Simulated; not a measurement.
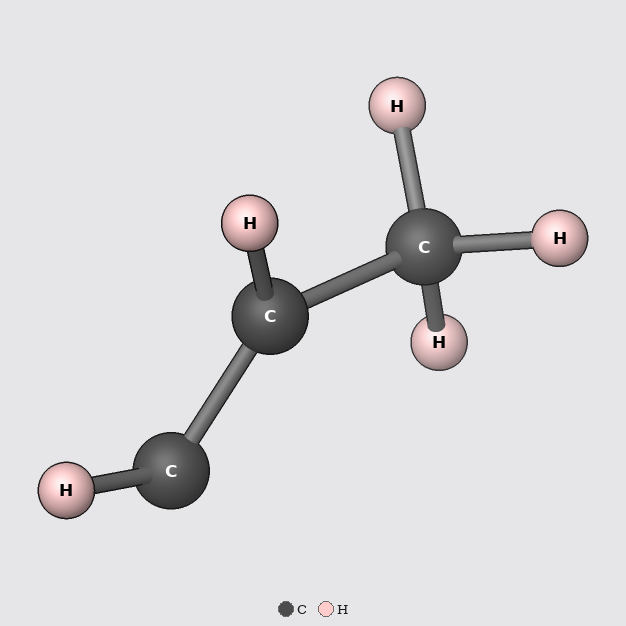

The picture shows the input geometry.

Input file:

```yaml
crystal:
  periodic: [false, false, false]
  atoms:
    - {symbol: C, position_ang: [-0.885992, -0.182177, -1.365974]}
    - {symbol: C, position_ang: [-0.296840, 0.372250, -0.275615]}
    - {symbol: C, position_ang: [0.587298, -0.404169, 0.685351]}
    - {symbol: H, position_ang: [-1.482638, 0.610688, -1.902253]}
    - {symbol: H, position_ang: [-0.395194, 1.455444, 0.035429]}
    - {symbol: H, position_ang: [1.625510, 0.007615, 0.748543]}
    - {symbol: H, position_ang: [0.652243, -1.458014, 0.341276]}
    - {symbol: H, position_ang: [0.195612, -0.401637, 1.733244]}
basis:
  gaussian: {orbitals: def2-TZVPD}
total_charge: -1
hamiltonian: {xc: pbe0, dispersion: d4}
relax: {f_tol: 0.005, max_steps: 200}
```

Command:

```sh
dft run in.yaml --threads 2 --pin off --events-out ev --progress --plain --max-ram 4352MiB
```

What the program printed (its end):

```
mean field -3187.32519833 eV, -117.1320405919 hartree, gradient 1.3e-5 eV, S^2 0.000000; 1 other end points of the search recorded, 0 dependent functions left out
the calculation of the forces begins
reference -3187.32523450 eV, -117.1320419211 hartree; 12, 12 occupied and 144, 144 virtual orbitals, 777 factors
Total energy: -3187.43388632 eV, -117.1360348019 hartree
Atom 0 at    -0.877395    -0.173437    -1.348490 Å, force     0.002223    -0.000237    -0.000654 eV/Å
Atom 1 at    -0.292976     0.372161    -0.270929 Å, force    -0.002301    -0.003029    -0.000468 eV/Å
Atom 2 at     0.584455    -0.402265     0.681856 Å, force    -0.001225     0.000757    -0.001254 eV/Å
Atom 3 at    -1.467640     0.602020    -1.883395 Å, force    -0.001642     0.000640    -0.000112 eV/Å
Atom 4 at    -0.394750     1.438504     0.027591 Å, force     0.002297    -0.000210     0.000379 eV/Å
Atom 5 at     1.607593     0.004629     0.740871 Å, force     0.000100    -0.000568     0.000695 eV/Å
Atom 6 at     0.646727    -1.441085     0.339452 Å, force    -0.000445     0.003374     0.000417 eV/Å
Atom 7 at     0.193985    -0.400527     1.713044 Å, force     0.000994    -0.000727     0.000997 eV/Å
Dipole moment:     0.443465     0.350653     0.791597 e Å
```

The PBE0-D4/def2-TZVPD run behind this (8 atoms in its input) took 7 s of wall time on 2 threads of Intel Xeon 6975P-C. The host was shared with other jobs. The program was a development build.
